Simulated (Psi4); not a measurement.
Property calculation of NF$_{3}$ (part 1 of 2)

NF$_{3}$, computed with OLCCD/6-31G*, RHF (Psi4 1.11).

The geometry comes from this level: GFN2-xTB.

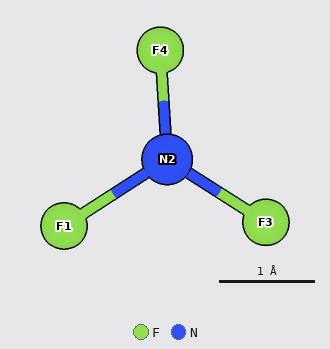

The structure (ball-and-stick view, seen on its broad side; atoms are numbered from 1 in the order of the input).

### Input file (input.dat)
```
memory 1600 mb

molecule {
  F
  N 1 r2
  F 2 r3 1 a3
  F 2 r4 1 a4 3 d4

  r2 = 1.35895
  r3 = 1.35906
  a3 = 103.25212
  r4 = 1.358945
  a4 = 103.23308
  d4 = 107.27112
  no_reorient
  no_com
}

set {
  basis 6-31G*
  scf_type pk
  cc_type conv
}

result, w = energy('olccd', return_wfn=True)
oeprop(w, 'ESP_AT_NUCLEI', 'MULTIPOLE(3)', 'NO_OCCUPATIONS', 'LOWDIN_CHARGES', 'QUADRUPOLE')
print_variables()
```

Hardware: 1 thread of INTEL XEON PLATINUM @ 2.30GHz (Emerald Rapids), 24 GiB of memory available, shared host.

Command:
```bash
psi4 -n 1 input.dat output.dat
```

### The program's output
```
Psi4 1.11 release

   => Loading Basis Set <=

    Name: 6-31G*
    Role: ORBITAL
    Keyword: BASIS

         ---------------------------------------------------------
                                   SCF
                              RHF Reference
                        1 Threads,   1525 MiB Core
         ---------------------------------------------------------

  ==> Geometry <==

    Molecular point group: c1
    Full point group: C1

    Geometry (in Angstrom), charge = 0, multiplicity = 1:

       Center              X                  Y                   Z               Mass
    ------------   -----------------  -----------------  -----------------  -----------------
         F           -0.338022880474     0.248890557136    -1.161917377296    18.998403162730
         N           -0.338022880474     0.248890557136     0.197032622704    14.003074004430
         F           -0.338022880474    -1.073978731265     0.508578653664    18.998403162730
         F            0.925190879615     0.641639446321     0.508112707878    18.998403162730

  Running in c1 symmetry.

  Rotational constants: A =      0.35972  B =      0.35957  C =      0.19547 [cm^-1]
  Rotational constants: A =  10784.19819  B =  10779.72834  C =   5859.90107 [MHz]
  Nuclear repulsion =  133.948499922125848

  Charge       = 0
  Multiplicity = 1
  Electrons    = 34
  Nalpha       = 17
  Nbeta        = 17

  ==> Algorithm <==

  SCF Algorithm Type is PK.
  DIIS enabled.
  MOM disabled.
  Fractional occupation disabled.
  Guess Type is SAD.
  Energy threshold   = 1.00e-08
  Density threshold  = 1.00e-08
  Integral threshold = 1.00e-12

  ==> Primary Basis <==

  Basis Set: 6-31G*
    Blend: 6-31G*
    Number of shells: 24
    Number of basis functions: 60
    Number of Cartesian functions: 60
    Spherical Harmonics?: false
    Max angular momentum: 2

  ==> Integral Setup <==

  Using in-core PK algorithm.
   Calculation information:
      Number of atoms:                   4
      Number of AO shells:              24
      Number of primitives:             60
      Number of atomic orbitals:        60
      Number of basis functions:        60

      Integral cutoff                 1.00e-12
      Number of threads:                 1

  Performing in-core PK
  Using 3350730 doubles for integral storage.
  We computed 43815 shell quartets total.
  Whereas there are 45150 unique shell quartets.

  ==> DiskJK: Disk-Based J/K Matrices <==

    J tasked:                  Yes
    K tasked:                  Yes
    wK tasked:                  No
    Memory [MiB]:             1144
    Schwarz Cutoff:          1E-12

  Minimum eigenvalue in the overlap matrix is 2.0962741158E-03.
  Reciprocal condition number of the overlap matrix is 3.8299247357E-04.
    Using symmetric orthogonalization.

  ==> Pre-Iterations <==

  SCF Guess: Superposition of Atomic Densities via on-the-fly atomic UHF (no occupation information).

   -------------------------
    Irrep   Nso     Nmo
   -------------------------
     A         60      60
   -------------------------
    Total      60      60
   -------------------------

  ==> Iterations <==

                        Total Energy        Delta E     RMS |[F,P]|

   @RHF iter SAD:  -351.80234560435503   -3.51802e+02   0.00000e+00
   @RHF iter   1:  -352.38753579924435   -5.85190e-01   1.00165e-02 DIIS/ADIIS
   @RHF iter   2:  -352.47325594743279   -8.57201e-02   7.30974e-03 DIIS/ADIIS
   @RHF iter   3:  -352.53493074023129   -6.16748e-02   8.60266e-04 DIIS/ADIIS
   @RHF iter   4:  -352.53661813323913   -1.68739e-03   2.90762e-04 DIIS/ADIIS
   @RHF iter   5:  -352.53691444824625   -2.96315e-04   8.13005e-05 DIIS
   @RHF iter   6:  -352.53694222637125   -2.77781e-05   1.77274e-05 DIIS
   @RHF iter   7:  -352.53694378138550   -1.55501e-06   3.79525e-06 DIIS
   @RHF iter   8:  -352.53694386223123   -8.08457e-08   1.04995e-06 DIIS
   @RHF iter   9:  -352.53694386880829   -6.57707e-09   2.76049e-07 DIIS
   @RHF iter  10:  -352.53694386927327   -4.64979e-10   5.84366e-08 DIIS
   @RHF iter  11:  -352.53694386928498   -1.17097e-11   2.70749e-08 DIIS
   @RHF iter  12:  -352.53694386928703   -2.04636e-12   8.03860e-09 DIIS
  Energy and wave function converged.

  ==> Post-Iterations <==

    Orbital Energies [Eh]
    ---------------------

    Doubly Occupied:

       1A    -26.390312     2A    -26.390290     3A    -26.390259
       4A    -15.904960     5A     -1.794126     6A     -1.654146
       7A     -1.654102     8A     -1.109901     9A     -0.848879
      10A     -0.848849    11A     -0.840436    12A     -0.734281
      13A     -0.734250    14A     -0.676836    15A     -0.676808
      16A     -0.674584    17A     -0.541567

    Virtual:

      18A      0.269065    19A      0.269145    20A      0.283873
      21A      0.801544    22A      0.801567    23A      0.817707
      24A      0.864236    25A      1.287435    26A      1.287481
      27A      1.320740    28A      1.320768    29A      1.344956
      30A      1.534461    31A      1.612927    32A      1.612964
      33A      1.613374    34A      1.624446    35A      1.624504
      36A      1.696589    37A      1.827040    38A      1.827100
      39A      2.037867    40A      2.102284    41A      2.106804
      42A      2.106929    43A      2.132942    44A      2.132991
      45A      2.406018    46A      2.406243    47A      2.410553
      48A      2.474195    49A      2.501129    50A      2.501262
      51A      2.945300    52A      2.945325    53A      2.964310
      54A      3.303272    55A      3.303488    56A      3.367607
      57A      3.937689    58A      4.385190    59A      4.385302
      60A      5.481867

    Final Occupation by Irrep:
              A
    DOCC [    17 ]
    NA   [    17 ]
    NB   [    17 ]

  @RHF Final Energy:  -352.53694386928703

   => Energetics <=

    Nuclear Repulsion Energy =            133.9484999221258477
    One-Electron Energy =                -757.2417148031529450
    Two-Electron Energy =                 270.7562710117400684
    Total Energy =                       -352.5369438692870290

Computation Completed

Properties will be evaluated at   0.000000,   0.000000,   0.000000 [a0]

Properties computed using the SCF density matrix

 Multipole Moments:

 ------------------------------------------------------------------------------------
     Multipole            Electronic (a.u.)      Nuclear  (a.u.)        Total (a.u.)
 ------------------------------------------------------------------------------------

 L = 1.  Multiply by 2.5417464519 to convert [e a0] to [Debye]
 Dipole X            :          0.1671761           -0.2340503           -0.0668742
 Dipole Y            :         -0.1229972            0.1723342            0.0493370
 Dipole Z            :         -0.0975942            0.1364273            0.0388331
 Magnitude           :                                                    0.0917296

 ------------------------------------------------------------------------------------

	total time  =          0 seconds =       0.00 minutes
 MINTS: Wrapper to libmints.

   Calculation information:
      Number of threads:                 1
      Number of atoms:                   4
      Number of AO shells:              24
      Number of SO shells:              24
      Number of primitives:             60
      Number of atomic orbitals:        60
      Number of basis functions:        60

      Number of irreps:                  1
      Integral cutoff                 1.00e-12
      Number of functions per irrep: [  60 ]

 OEINTS: Overlap, kinetic, potential, dipole, and quadrupole integrals
         stored in file 35.

      Computing two-electron integrals...done
      Computed 1368565 non-zero two-electron integrals.
        Stored in file 33.

  Module OCC Options:
  ----------------------------------------------------------------------------
  ACTIVE                        => (empty)
  BASIS_RELATIVISTIC            => (empty)
  BENCH                         => (empty)
  CACHELEVEL                    => (empty)
  CCL_ENERGY                    => (empty)
  CC_MAXITER                    => (empty)
  CC_TYPE                       => CONV            !
  CEPA_OS_SCALE                 => (empty)
  CEPA_SOS_SCALE                => (empty)
  CEPA_SS_SCALE                 => (empty)
  CEPA_TYPE                     => (empty)
  CI_TYPE                       => (empty)
  CUBEPROP_BASIS_FUNCTIONS      => (empty)
  CUBEPROP_FILEPATH             => (empty)
  CUBEPROP_ISOCONTOUR_THRESHOLD => (empty)
  CUBEPROP_ORBITALS             => (empty)
  CUBEPROP_TASKS                => (empty)
  CUBIC_BASIS_TOLERANCE         => (empty)
  CUBIC_BLOCK_MAX_POINTS        => (empty)
  CUBIC_GRID_OVERAGE            => (empty)
  CUBIC_GRID_SPACING            => (empty)
  CUTOFF                        => (empty)
  DDX                           => (empty)
  DEBUG                         => (empty)
  DERTYPE                       => (empty)
  DF_BASIS_CC                   => (empty)
  DIE_IF_NOT_CONVERGED          => (empty)
  DIIS_MAX_VECS                 => (empty)
  DIIS_MIN_VECS                 => (empty)
  DKH_ORDER                     => (empty)
  DOCC                          => (empty)
  DO_DIIS                       => (empty)
  DO_LEVEL_SHIFT                => (empty)
  DO_SCS                        => (empty)
  DO_SOS                        => (empty)
  E3_SCALE                      => (empty)
  EA_POLES                      => (empty)
  EKT_EA                        => (empty)
  EKT_IP                        => (empty)
  EP_EA_POLES                   => (empty)
  EP_IP_POLES                   => (empty)
  EP_MAXITER                    => (empty)
  EXTERNAL_POTENTIAL_SYMMETRY   => (empty)
  E_CONVERGENCE                 => 1e-06           !
  FREEZE_CORE                   => (empty)
  FREEZE_CORE_POLICY            => (empty)
  FROZEN_DOCC                   => (empty)
  FROZEN_UOCC                   => (empty)
  INTEGRAL_PACKAGE              => (empty)
  IP_POLES                      => (empty)
  LEVEL_SHIFT                   => (empty)
  LITERAL_CFOUR                 => (empty)
  LS_THC_BASIS_TOLERANCE        => (empty)
  LS_THC_DF                     => (empty)
  LS_THC_PRUNING_SCHEME         => (empty)
  LS_THC_RADIAL_POINTS          => (empty)
  LS_THC_SPHERICAL_POINTS       => (empty)
  LS_THC_S_EPSILON              => (empty)
  LS_THC_WEIGHTS_TOLERANCE      => (empty)
  MAT_NUM_COLUMN_PRINT          => (empty)
  MAX_MOGRAD_CONVERGENCE        => (empty)
  MAX_RADIAL_MOMENT             => (empty)
  MBIS_D_CONVERGENCE            => (empty)
  MBIS_MAXITER                  => (empty)
  MBIS_PRUNING_SCHEME           => (empty)
  MBIS_RADIAL_POINTS            => (empty)
  MBIS_SPHERICAL_POINTS         => (empty)
  MOGRAD_DAMPING                => (empty)
  MOLDEN_WITH_VIRTUAL           => (empty)
  MO_MAXITER                    => (empty)
  MO_READ                       => (empty)
  MO_STEP_MAX                   => (empty)
  MO_WRITE                      => (empty)
  MP2_OS_SCALE                  => (empty)
  MP2_SOS_SCALE                 => (empty)
  MP2_SOS_SCALE2                => (empty)
  MP2_SS_SCALE                  => (empty)
  MP2_TYPE                      => (empty)
  MP_TYPE                       => (empty)
  NAT_ORBS                      => (empty)
  NUM_FROZEN_DOCC               => (empty)
  NUM_FROZEN_UOCC               => (empty)
  NUM_GPUS                      => (empty)
  OCC_ORBS_PRINT                => (empty)
  OEPROP                        => (empty)
  OPT_METHOD                    => (empty)
  ORBITAL_OPTIMIZER_PACKAGE     => (empty)
  ORB_OPT                       => TRUE            !
  ORB_RESP_SOLVER               => (empty)
  ORTH_TYPE                     => (empty)
  OS_SCALE                      => (empty)
  PARENT_SYMMETRY               => (empty)
  PCG_BETA_TYPE                 => (empty)
  PCG_CONVERGENCE               => (empty)
  PCG_MAXITER                   => (empty)
  PCM                           => (empty)
  PE                            => (empty)
  PRINT                         => (empty)
  PRINT_NOONS                   => (empty)
  PROPERTIES                    => (empty)
  PROPERTIES_ORIGIN             => (empty)
  PUREAM                        => (empty)
  QC_MODULE                     => (empty)
  RAS1                          => (empty)
  RAS2                          => (empty)
  RAS3                          => (empty)
  RAS4                          => (empty)
  RELATIVISTIC                  => (empty)
  RELAXED                       => (empty)
  REMP_A                        => (empty)
  RESTRICTED_DOCC               => (empty)
  RESTRICTED_UOCC               => (empty)
  RMS_MOGRAD_CONVERGENCE        => (empty)
  R_CONVERGENCE                 => (empty)
  SCF_TYPE                      => PK              !
  SCREENING                     => (empty)
  SCS_TYPE                      => (empty)
  SOCC                          => (empty)
  SOS_TYPE                      => (empty)
  SPIN_SCALE_TYPE               => NONE            !
  SS_SCALE                      => (empty)
  SYMMETRIZE                    => (empty)
  TPDM_ABCD_TYPE                => (empty)
  WFN                           => (empty)
  WFN_TYPE                      => OCEPA           !
  WRITER_FILE_LABEL             => (empty)
  ZORA_BASIS_TOLERANCE          => (empty)
  ZORA_NR_DEBUG                 => (empty)
  ZORA_PRUNING_SCHEME           => (empty)
  ZORA_RADIAL_POINTS            => (empty)
  ZORA_SPHERICAL_POINTS         => (empty)
```

Cost: the Psi4 run behind this (4 atoms in its input) took 11 s on one thread of Intel Xeon Platinum 8581C (Emerald Rapids). The machine was shared with other jobs, which can slow a run.
